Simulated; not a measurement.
**RuCl: a trial structure relaxed**

Aim: relax a trial structure of RuCl and see where it ends.

Program: an electronic-structure code. Level of theory: DFT PBE, scalar-relativistic, plane waves, PAW. These are calculated values, not measurements.

### 1 The system as given

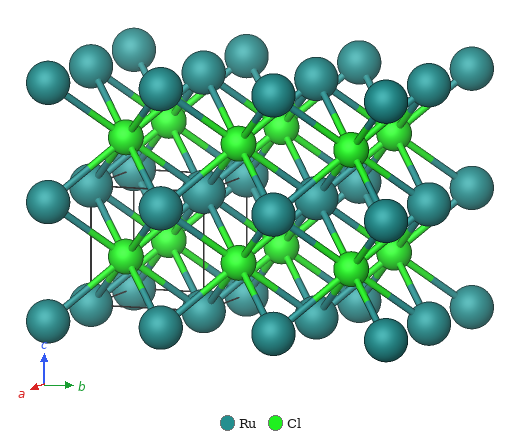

The starting structure, seen slightly off an axis (ruthenium teal, chlorine green). 2×3×2 cells are drawn. Atoms on the faces are drawn again on the opposite ones.

Structure file:

```xyz
2
Lattice="3.2641 0.0000 0.0000 0.0000 3.2641 0.0000 0.0000 0.0000 3.2641" Properties=species:S:1:pos:R:3 pbc="T T T"
Ru    0.0000    0.0000    0.0000
Cl    1.6320    1.6320    1.6320
```

A structure generator made this guess: species swapped into a database cell of GaCo (Pm-3m, No. 221), with Cl on the Ga sites and Ru on the Co sites. The dimensions are guesses.

### 2 The guess as it stands, on a coarse mesh

Contents of input.yaml:

```yaml
crystal:
  lattice:
    - [3.26405462, 0.0, 0.0]
    - [0.0, 3.26405462, 0.0]
    - [0.0, 0.0, 3.26405462]
  atoms:
    - { symbol: Ru, position: [0.0, 0.0, 0.0], spin: 1.0 }
    - { symbol: Cl, position: [0.5, 0.5, 0.5] }
basis:
  ecutwfc: 420
kpoints:
  mp_grid: { grid: [6, 6, 6] }
hamiltonian:
  xc: pbe
scf:
  occupations: { method: gaussian, width: 0.1 }
  lower_state_search: "off"
output:
  forces: true
  stress: true
  eigenvalues: true
  populations: true
magnetization:
  spin_polarized: true
```

Started as:

```sh
$ dft run input.yaml --threads 1 --pin off --max-ram 2560MiB --backend cpu --events-out ev --progress --plain --runs-dir out
```

The log of the run, cut to the lines that bear on the results:

```text
[...]
SCF converged after 26 iterations
Magnetization: 2.7804 μB (12.8902 up, 10.1098 down)
Absolute magnetization: 2.7822 μB (∫|ρ↑−ρ↓|, with the PAW one-centre terms)
Spin contamination: 0.0107 ħ² per cell (⟨S²⟩ above its minimum at these occupations)
Per-site moments (μB) at R_I (Å): [(2.377442677956684, 1.1660361158572345), (0.23576053446499595, 1.1660361158572345)]
Free energy (F): -6955.990357 eV
[...]
E sigma→0 (E₀):  -6955.981046 eV
Entropy (-TS):   -0.018622 eV (-9.311 meV/atom)
Fermi energy:    13.147262 eV
[...]
--- Forces (eV/Å), atoms counted from 1 ---
  atom   1  Ru    -0.00000000     0.00000000     0.00000000
  atom   2  Cl     0.00000000    -0.00000000     0.00000000
[...]
--- Stress (GPa, compression-positive) ---
       -3.415191       0.000000       0.000000
       -0.000000      -3.415191       0.000000
        0.000000      -0.000000      -3.415191
  P = ⅓ Tr σ = -3.4152 GPa (-34.152 kbar)
--- Band table (eV; the first three rows and the last of 40) ---
  k-point 0 ↑: bands = ["-59.8497", "-29.9099", "-29.9099", "-29.9099", "-4.5320", "9.0990", "9.0990", "9.0990", "9.7187", "9.7187", "11.7814", "11.7814", "11.7814", "12.7454", "21.4093", "21.4093"]
[...]
--- Löwdin populations: 2 sites ---
  site symbol       q [e]    m [muB]
     0     Ru     15.6485     2.5146
     1     Cl      7.2123     0.2693
  spilling = 0.006050 (of n_electrons = 23.000000)
```

It took 5 s on 1 thread of Intel Xeon Platinum 8259CL at 2.50GHz (Skylake/Cascade Lake), shared host; peak memory 0.32 GiB.

By site:

```csv
atom,moment in the atom's sphere (μB),Löwdin electrons
Ru1,2.38,15.65
Cl2,0.24,7.21
```

The probe gives pressure -3.4 GPa, largest force 0.00 eV/Å, gap on this mesh none (metal). The relaxation goes to the converged mesh at once.

### 3 Final relaxation

Contents of input.yaml:

```yaml
crystal:
  lattice:
    - [3.26405462, 0.0, 0.0]
    - [0.0, 3.26405462, 0.0]
    - [0.0, 0.0, 3.26405462]
  atoms:
    - { symbol: Ru, position: [0.0, 0.0, 0.0], spin: 2.62 }
    - { symbol: Cl, position: [0.5, 0.5, 0.5], spin: 0.26 }
basis:
  ecutwfc: 420
kpoints:
  mp_grid: { grid: [18, 18, 18] }
hamiltonian:
  xc: pbe
scf:
  occupations: { method: gaussian, width: 0.1 }
output:
  forces: true
  stress: true
  eigenvalues: true
  populations: true
  write_density: true
  write_potential: true
  elf: true
  volumetric_format: npy
magnetization:
  spin_polarized: true
relax:
  adjacent_minimum: "off"
  f_tol: 0.01
  max_steps: 80
  cell: { stress_tol: 0.05 }
```

Started as:

```sh
$ dft run input.yaml --threads 1 --pin off --max-ram 2560MiB --backend cpu --events-out ev --progress --plain --runs-dir out
```

The log of the run:

```text
Warning: RAYON_NUM_THREADS=1 ignored (pool sized by the plan → 1); use --threads N
Engine: dft, x86_64-unknown-linux-gnu
Pseudopotentials: kind: paw
Pseudopotential: Ru, paw, valence charge 16, recommended cutoff 420 eV (normal), Ru.paw
Pseudopotential: Cl, paw, valence charge 7, recommended cutoff 420 eV (normal), Cl.paw
Functional definition: PBE
  parameter kappa = 0.804
  parameter beta = 0.06672455060314922
  exchange = pbe_x(kappa = kappa, mu = beta*pi^2/3)
  correlation = pbe_c(beta = beta)
Crystal: 2 atoms, lattice volume = 34.775 Å³
Basis set: ecut = 420 eV, 691 PW (Γ), exchange–correlation on 48×48×48 points (8 copies of the dense FFT grid, shifted against one another)
Bands: 17, of which v1, the nominal top of the filled ones, is band 12 counted from 1 (11 counted from 0)
Symmetry: 48 space group operations
Space group: Pm-3m (ITA 221), of the structure as read, at distance tolerance 3.3e-5 Å
Magnetic group: BNS 221.92 (UNI 1594), of the structure as read, at distance tolerance 3.3e-5 Å
k-points: 220 of 5832
Non-local potential: Ru, projectors of the file, l = 0: 3, l = 1: 2, l = 2: 2, l = 3: 1
Non-local potential: Cl, projectors of the file, l = 0: 2, l = 1: 2, l = 2: 2
PAW form: soft (Blöchl's): semilocal exchange-correlation on the pseudo side does not see the compensation charge
PAW one-centre angular grid: Ru, 590 points (default); XC on 64 Gauss nodes
PAW one-centre angular grid: Cl, 110 points (default); XC on 64 Gauss nodes
Initial density: superposition of atomic densities (chi_scale 0.1, normalization cell, long waves kept (reshape's long-wave potential 0.00 eV rms))
Starting moments: Σ|m| = 2.88 μB on 2 of 2 sites
Initial wavefunctions: pseudopotential atomic-orbital guess
Functional: x = pbe(κ = 0.804, μ = 0.2195149727645171), c = pbe(β = 0.06672455060314922)
SCF iter   1: F=—  HF=-6956.409786 eV  |F-HF|=—  |Δ(HF+E_count)|=         —  Δρ=2.98e-2 (↑2.74e-2 ↓2.98e-2)  dr2=1.74e0  dr2_m=2.34e-2  M=2.502 μB ∫|m|=2.502 μB  β_m=0.30  ethr=3.10e-3  ⟨swp⟩=5.5  Hψ=39784  notcnv=0
Mixer restart at iter 1: flushing history
preconditioner: auto → none  [metal: Δε(μ)=0.003 eV  Ē_g=10.188 eV  σ=0.100 eV  W_gap=0.01  n_scr=6 (ndim 8)  ℏωp=24.4 eV  f_vac=0.000  D(μ)=2.89/eV (n_scr^D=32)  sad-step TF]
SCF iter   2: F=—  HF=-6956.144589 eV  |F-HF|=—  |Δ(HF+E_count)|=   2.65e-1  Δρ=2.01e-2 (↑1.65e-2 ↓2.01e-2)  dr2=7.61e-1  dr2_m=1.23e-2  M=2.490 μB ∫|m|=2.491 μB  β_m=0.56  ethr=3.10e-3  ⟨swp⟩=2.0  Hψ=13009  notcnv=0  defer=261
SCF iter   3: F=—  HF=-6955.928211 eV  |F-HF|=—  |Δ(HF+E_count)|=   2.16e-1  Δρ=4.70e-3 (↑3.37e-3 ↓4.70e-3)  dr2=1.03e-2  dr2_m=2.03e-3  M=2.516 μB ∫|m|=2.517 μB  β_m=0.59  ethr=3.10e-3  ⟨swp⟩=2.0  Hψ=12682  notcnv=0  defer=262
SCF iter   4: F=—  HF=-6955.980023 eV  |F-HF|=—  |Δ(HF+E_count)|=         —  Δρ=9.12e-3 (↑6.38e-3 ↓9.12e-3)  dr2=1.31e-2  dr2_m=1.78e-2  M=2.707 μB ∫|m|=2.708 μB  β_m=0.59  ethr=4.48e-5  ⟨swp⟩=2.3  Hψ=13401  notcnv=0  defer=256
Mixer restart at iter 4: flushing history
SCF iter   5: F=—  HF=-6956.003210 eV  |F-HF|=—  |Δ(HF+E_count)|=   2.32e-2  Δρ=6.50e-3 (↑6.50e-3 ↓5.06e-3)  dr2=2.33e-3  dr2_m=1.01e-2  M=2.766 μB ∫|m|=2.766 μB  β_m=0.76  ethr=4.48e-5  ⟨swp⟩=2.0  Hψ=13710  notcnv=0  defer=286
SCF iter   6: F=—  HF=-6956.008542 eV  |F-HF|=—  |Δ(HF+E_count)|=   5.33e-3  Δρ=5.11e-3 (↑2.66e-3 ↓5.11e-3)  dr2=6.70e-3  dr2_m=4.32e-3  M=2.827 μB ∫|m|=2.828 μB  β_m=0.75  ethr=1.01e-5  ⟨swp⟩=2.0  Hψ=15882  notcnv=0  defer=285
SCF iter   7: F=—  HF=-6956.010358 eV  |F-HF|=—  |Δ(HF+E_count)|=   1.82e-3  Δρ=9.54e-4 (↑5.05e-4 ↓9.54e-4)  dr2=8.18e-4  dr2_m=3.40e-5  M=2.887 μB ∫|m|=2.888 μB  β_m=0.77  ethr=1.01e-5  ⟨swp⟩=2.0  Hψ=14194  notcnv=0  defer=286
SCF iter   8: F=—  HF=-6956.010272 eV  |F-HF|=—  |Δ(HF+E_count)|=   8.65e-5  Δρ=4.46e-4 (↑2.00e-4 ↓4.46e-4)  dr2=1.08e-4  dr2_m=2.22e-5  M=2.886 μB ∫|m|=2.887 μB  β_m=0.88  ethr=3.56e-6  ⟨swp⟩=2.0  Hψ=10365  notcnv=0  defer=285
SCF iter   9: F=—  HF=-6956.010289 eV  |F-HF|=—  |Δ(HF+E_count)|=   1.73e-5  Δρ=2.41e-4 (↑2.08e-4 ↓2.41e-4)  dr2=1.61e-5  dr2_m=1.39e-5  M=2.883 μB ∫|m|=2.884 μB  β_m=0.79  ethr=4.70e-7  ⟨swp⟩=2.0  Hψ=10808  notcnv=0  defer=284
SCF iter  10: F=—  HF=-6956.010280 eV  |F-HF|=—  |Δ(HF+E_count)|=   8.89e-6  Δρ=6.70e-5 (↑5.04e-5 ↓6.70e-5)  dr2=1.42e-6  dr2_m=9.28e-7  M=2.885 μB ∫|m|=2.886 μB  β_m=0.90  ethr=6.99e-8  ⟨swp⟩=2.2  Hψ=11340  notcnv=0  defer=285
SCF iter  11: F=—  HF=-6956.010281 eV  |F-HF|=—  |Δ(HF+E_count)|=   4.27e-7  Δρ=1.16e-5 (↑7.58e-6 ↓1.16e-5)  dr2=5.59e-8  dr2_m=2.39e-8  M=2.885 μB ∫|m|=2.886 μB  β_m=0.89  ethr=6.16e-9  ⟨swp⟩=2.1  Hψ=11226  notcnv=0  defer=285
SCF iter  12: F=-6956.010281 eV  HF=-6956.010281 eV  |F-HF|=2.95e-9  |Δ(HF+E_count)|=   1.54e-8  Δρ=2.45e-6 (↑1.42e-6 ↓2.45e-6)  dr2=3.80e-9  dr2_m=8.41e-10  M=2.885 μB ∫|m|=2.886 μB  ethr=2.43e-10  ⟨swp⟩=7.4  Hψ=43231  notcnv=0
the search or the solves at the SCF's close seem to have found levels that the self-consistency loop had missed (the run counts 1). By its estimate they hold under 1e-12 electrons; where the run keeps them, the occupations were computed again with them
SCF 1 converged in 12 iterations: F = -6956.010281 eV  dr2 = 3.80e-9
relax step   1: F+E_penalty+E_count = -6956.01028063 eV  Δ(F+E_penalty+E_count) = +0.000e0 eV  max|allowed force component| = 3.451e-30 eV/Å  Δτ_max = 0.0000 Å  P = -2.559 GPa  Ω = 34.775 Å³  (12 SCF iters, dr2 threshold 1.00e-7 eV, accepted)
[... 16 lines left out ...]
relax step   2: F+E_penalty+E_count = -6956.03529349 eV  Δ(F+E_penalty+E_count) = -2.501e-2 eV  max|allowed force component| = 2.958e-31 eV/Å  Δτ_max = 0.0000 Å  P = -2.606 GPa  Ω = 33.146 Å³  energy of the carried Pulay correction = +2.880e-4 eV  (8 SCF iters, dr2 threshold 2.00e-7 eV, accepted)
[... 20 lines left out ...]
relax step   3: F+E_penalty+E_count = -6956.15176760 eV  Δ(F+E_penalty+E_count) = -1.165e-1 eV  max|allowed force component| = 1.381e-30 eV/Å  Δτ_max = 0.0000 Å  P = +3.799 GPa  Ω = 28.460 Å³  energy of the carried Pulay correction = +1.199e-3 eV  (11 SCF iters, dr2 threshold 2.00e-7 eV, accepted)
[... 27 lines left out ...]
relax step   4: F+E_penalty+E_count = -6956.12034072 eV  Δ(F+E_penalty+E_count) = +3.143e-2 eV  max|allowed force component| = 1.643e-31 eV/Å  Δτ_max = 0.0000 Å  P = -6.611 GPa  Ω = 31.065 Å³  energy of the carried Pulay correction = +6.764e-4 eV  (17 SCF iters, dr2 threshold 2.00e-7 eV, rejected (line search))
[... 22 lines left out ...]
relax step   5: F+E_penalty+E_count = -6956.16049755 eV  Δ(F+E_penalty+E_count) = -8.730e-3 eV  max|allowed force component| = 5.391e-30 eV/Å  Δτ_max = 0.0000 Å  P = -0.480 GPa  Ω = 29.358 Å³  energy of the carried Pulay correction = +1.014e-3 eV  (15 SCF iters, accepted)
[... 18 lines left out ...]
relax step   6: F+E_penalty+E_count = -6956.16068345 eV  Δ(F+E_penalty+E_count) = -1.859e-4 eV  max|allowed force component| = 4.865e-30 eV/Å  Δτ_max = 0.0000 Å  P = -0.028 GPa  Ω = 29.255 Å³  energy of the carried Pulay correction = +1.035e-3 eV  (10 SCF iters, dr2 threshold 2.00e-7 eV, accepted)
[... 14 lines left out ...]
relax step   7: F+E_penalty+E_count = -6956.15939644 eV  Δ(F+E_penalty+E_count) = +1.287e-3 eV  max|allowed force component| = 2.367e-30 eV/Å  Δτ_max = 0.0000 Å  P = -0.013 GPa  Ω = 29.255 Å³  stress off target by 1.26e-2 GPa  SCF on the basis re-selected at this cell (its energy is not comparable with the rows above)  (9 SCF iters)
basis re-selected at this cell: Δ(F+E_penalty+E_count) = +1.287e-3 eV, ΔP = +0.016 GPa vs the last step (what re-selecting the basis moved, of the pressure what is left beyond the Pulay correction that the steps carried, after the strain that the cell walked since its last selection, with what the two solves' SCF thresholds leave and, on support functions, any second-order correction that the steps lacked; it is no measure of the basis error at this ecutwfc). This SCF's stress stands 1.26e-2 GPa from its target on what of the cell is left free (relax.cell.stress_tol is 5.00e-2 GPa) and its largest allowed force component is 2.37e-30 eV/Å (relax.f_tol is 1.00e-2 eV/Å): within both
SCF converged after 9 iterations
Magnetization: -0.0000 μB (11.5000 up, 11.5000 down)
Absolute magnetization: 0.0000 μB (∫|ρ↑−ρ↓|, with the PAW one-centre terms)
Spin contamination: 0.0000 ħ² per cell (⟨S²⟩ above its minimum at these occupations)
Per-site moments (μB) at R_I (Å): [(-1.1778153144749348e-6, 1.10074630737746), (-1.0975983993856041e-7, 1.10074630737746)]
Free energy (F): -6956.159396 eV
Harris-Foulkes:  -6956.159396 eV  (|F-HF|=9.09e-13)
Internal energy: -6956.144750 eV  (E = F + TS)
E sigma→0 (E₀):  -6956.152073 eV
Entropy (-TS):   -0.014646 eV (-7.323 meV/atom)
Fermi energy:    16.656224 eV
--- Per-component energies (eV) ---
  E_band       = -102.377697
  E_kinetic    = 678.645442
  E_local      = -1726.788230  (includes V_loc(G=0)·N_el)
  E_nonlocal   = 377.411171
  E_hartree    = 574.674142
  E_xc         = -296.581796
  E_vxc        = -359.927973  (∫ρ·V_xc dr)
  E_paw        = -4121.709601  (= ΣΔE_a)
  E_vpaw       = -221.066311  (= ΣTr[D̂ρ^β])
  E_aug_tail   = -0.000070  (compensation charges beyond the density's cutoff)
  E_ewald      = -2441.795808
  E_smearing   = -0.014646  (= −TS)
  E_closure    = 0.000000  (closes the sum)
  Σ components = -6956.159396   (vs F -6956.159396, Δ=0.00e0)
--- Forces (eV/Å), atoms counted from 1 ---
  atom   1  Ru    -0.00000000    -0.00000000    -0.00000000
  atom   2  Cl    -0.00000000    -0.00000000     0.00000000
  max |Σ_I F_I| component: 7.63e-30 eV/Å
--- Stress (GPa, compression-positive) ---
       -0.012606       0.000000      -0.000000
        0.000000      -0.012606      -0.000000
       -0.000000       0.000000      -0.012606
  P = ⅓ Tr σ = -0.0126 GPa (-0.126 kbar)
--- Band table (eV; the first three rows and the last of 440) ---
  k-point 0 ↑: bands = ["-55.7411", "-25.7272", "-25.7272", "-25.7272", "-2.3757", "12.0529", "12.0529", "12.0529", "12.8689", "12.8689", "16.0998", "16.0998", "16.0998", "17.3196", "25.0838", "25.0838", "31.6541"]
  k-point 1 ↑: bands = ["-55.7408", "-25.7318", "-25.7268", "-25.7268", "-2.3494", "11.6723", "12.0241", "12.0241", "12.8882", "13.1388", "16.1077", "16.1426", "16.1426", "17.4914", "24.9935", "25.1598", "30.9577"]
  k-point 2 ↑: bands = ["-55.7399", "-25.7451", "-25.7256", "-25.7256", "-2.2725", "10.9696", "11.9433", "11.9433", "12.9447", "13.5703", "16.1307", "16.2657", "16.2657", "17.9384", "24.7392", "25.3769", "29.8658"]
  k-point 219 ↓: bands = ["-55.7108", "-25.8407", "-25.8407", "-25.8407", "-0.0456", "8.2439", "8.2439", "8.2439", "17.3471", "17.3471", "18.1895", "18.1895", "18.1895", "19.5441", "19.5441", "19.5441", "26.9124"]
--- Relaxed structure (6 steps of the walk, 5 accepted, 1 SCFs on fresh bases) ---
  F+E_penalty+E_count = -6956.15939644 eV   max|allowed force component| = 2.367e-30 eV/Å   (the final SCF, on the basis selected at the relaxed cell)
  cell:  # Å, volume = 29.2549 Å³
    - [3.081290554539942, 5.456801509097169e-33, 6.419766481290786e-34]
    - [9.565452057123271e-33, 3.081290554539942, 1.0271626370065257e-33]
    - [-3.851859888774472e-34, 1.0271626370065257e-33, 3.081290554539942]
  atoms:
    - { symbol: Ru, position: [-2.8648763233755447e-47, 7.836497868951883e-36, 7.375527406083607e-36] }
    - { symbol: Cl, position: [0.49999999999999994, 0.49999999999999994, 0.49999999999999994] }
--- Löwdin populations: 2 sites ---
  site symbol       q [e]    m [muB]
     0     Ru     15.8336    -0.0000
     1     Cl      6.9724    -0.0000
  spilling = 0.008432 (of n_electrons = 23.000000)
```

Run time: 3.2 min. Hardware: 1 thread of Intel Xeon Platinum 8259CL at 2.50GHz (Skylake/Cascade Lake), shared host; peak memory 0.53 GiB.

Relaxation path:

```csv
step,energy from step 1 (eV/cell),largest force component (eV/Å),pressure (GPa),volume (Å³)
1,0.0000,0.0000,-2.56,34.78
2,-0.0250,0.0000,-2.61,33.15
3,-0.1415,0.0000,3.80,28.46
4,-0.1101,0.0000,-6.61,31.07
5,-0.1502,0.0000,-0.48,29.36
6,-0.1504,0.0000,-0.03,29.25
7,-0.1491,0.0000,-0.01,29.25
```

Step 1 is the start. Step 7 repeats the geometry before it on a plane-wave basis chosen anew for that cell, so its energy need not be comparable with the rows above. Step 4 was tried and not accepted.

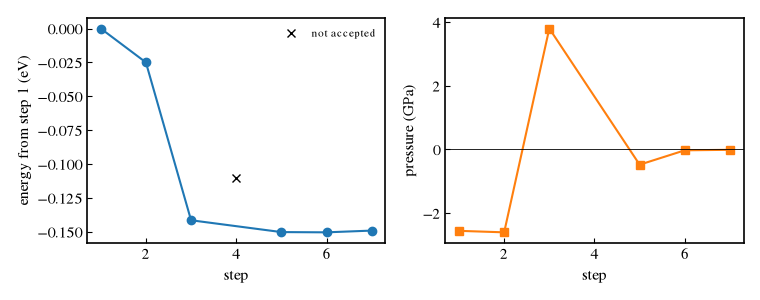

Energy and pressure along the relaxation.

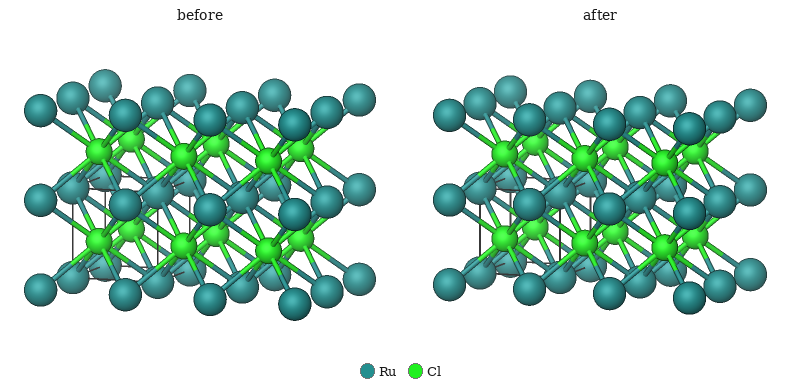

The structure before (left) and after (right) the relaxation, drawn at the same scale.

|  | before | after | change |
| --- | --- | --- | --- |
| a (Å) | 3.264 | 3.081 | -5.6 % |
| b (Å) | 3.264 | 3.081 | -5.6 % |
| c (Å) | 3.264 | 3.081 | -5.6 % |
| volume (Å³/atom) | 17.39 | 14.63 | -15.9 % |
| shortest distance (Å) | 2.827 | 2.668 | -5.6 % |
| space group (0.01 Å) | Pm-3m | Pm-3m | same |

Forces and stress were held to the start's 48 operations: a distortion of lower symmetry was not tested.

Per atom:

```csv
atom,Löwdin electrons
Ru1,15.83
Cl2,6.97
```

The Löwdin counts miss 0.19 of the 23 electrons, which the atomic orbitals do not span, so they are no charges.

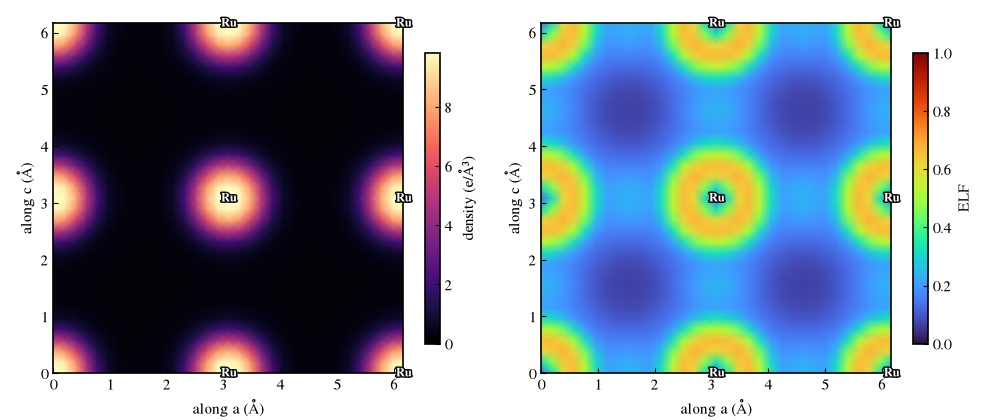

Density (left) and ELF (right) in a lattice plane of the grid's cell (edges 3.08 and 3.08 Å, at 0.000 of the third edge), which holds Ru. Only atoms in the plane are labelled. Both are smooth fields of the valence electrons: close to the nuclei they are not physical.

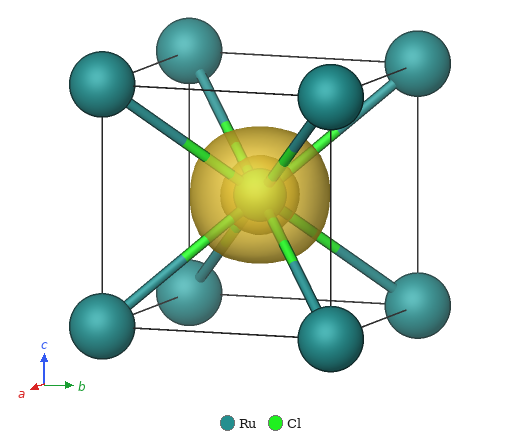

Surface of ELF = 0.79, drawn in one cell.

Outside the cores ELF peaks at 0.85 in the shell around Cl, 0.7 Å from Cl.

### 4 Variant: starting moments, dr2_threshold 1.0e-11, spin_polarized left out

Contents of input.yaml:

```yaml
crystal:
  lattice:
    - [3.0812905545, 0.0, 0.0]
    - [0.0, 3.0812905545, 0.0]
    - [0.0, 0.0, 3.0812905545]
  atoms:
    - { symbol: Ru, position: [0.0, 0.0, 0.0] }
    - { symbol: Cl, position: [0.5, 0.5, 0.5] }
basis:
  ecutwfc: 420
kpoints:
  mp_grid: { grid: [18, 18, 18] }
hamiltonian:
  xc: pbe
scf:
  occupations: { method: gaussian, width: 0.1 }
  convergence: { dr2_threshold: 1.0e-11 }
output:
  forces: true
  eigenvalues: true
  stress: true
```

Started as:

```sh
$ dft run input.yaml --threads 1 --pin off --max-ram 2560MiB --backend cpu --events-out ev --progress --plain --runs-dir out
```

The log of the run, cut to the lines that bear on the results:

```text
Warning: RAYON_NUM_THREADS=1 ignored (pool sized by the plan → 1); use --threads N
[...]
[... 4 set-up lines as earlier in the session ...]
[...]
Crystal: 2 atoms, lattice volume = 29.255 Å³
Basis set: ecut = 420 eV, 587 PW (Γ), exchange–correlation on 48×48×48 points (8 copies of the dense FFT grid, shifted against one another)
Bands: 16, of which v1, the nominal top of the filled ones, is band 12 counted from 1 (11 counted from 0)
[... 1 set-up line as earlier in the session ...]
Space group: Pm-3m (ITA 221), of the structure as read, at distance tolerance 3.1e-5 Å
k-points: 220 of 5832
[...]
SCF iter   1: F=—  HF=-6956.161756 eV  |F-HF|=—  |Δ(HF+E_count)|=         —  Δρ=1.01e-2  dr2=1.40e-2  ethr=1.77e-3  ⟨swp⟩=5.4  Hψ=19570  notcnv=0
[...]
SCF iter   7: F=-6956.159396 eV  HF=-6956.159396 eV  |F-HF|=9.09e-13  |Δ(HF+E_count)|=   1.11e-9  Δρ=1.59e-7  dr2=1.77e-12  ethr=1.00e-12  ⟨swp⟩=4.7  Hψ=18121  notcnv=0
[...]
SCF converged after 7 iterations
Free energy (F): -6956.159396 eV
[...]
E sigma→0 (E₀):  -6956.152073 eV
Entropy (-TS):   -0.014646 eV (-7.323 meV/atom)
Fermi energy:    16.656224 eV
[...]
--- Forces (eV/Å), atoms counted from 1 ---
  atom   1  Ru    -0.00000000     0.00000000     0.00000000
  atom   2  Cl     0.00000000     0.00000000     0.00000000
[...]
--- Stress (GPa, compression-positive) ---
       -0.012608      -0.000000       0.000000
       -0.000000      -0.012608       0.000000
        0.000000       0.000000      -0.012608
  P = ⅓ Tr σ = -0.0126 GPa (-0.126 kbar)
--- Band table (eV; the first three rows and the last of 220) ---
  k-point 0: bands = ["-55.7411", "-25.7272", "-25.7272", "-25.7272", "-2.3757", "12.0529", "12.0529", "12.0529", "12.8689", "12.8689", "16.0998", "16.0998", "16.0998", "17.3196", "25.0838", "25.0838"]
[...]
```

It took 5.7 s on 1 thread of Intel Xeon Platinum 8259CL at 2.50GHz (Skylake/Cascade Lake), shared host; peak memory 0.39 GiB.

```csv
run,ending,energy change,pressure (GPa),gap (eV),force (eV/Å),cycles,time
step 3,converged,0,0.0,0.00,0.00,-,3.2 min
variant,converged,0.0 meV/atom,0.0,0.00,0.00,7,5.7 s
```

With the changed spin polarisation and convergence setting the energy stays within 0.5 meV/atom: no moment survives, so both runs end on the same non-magnetic state.

(Continued in part 2 of 2.)
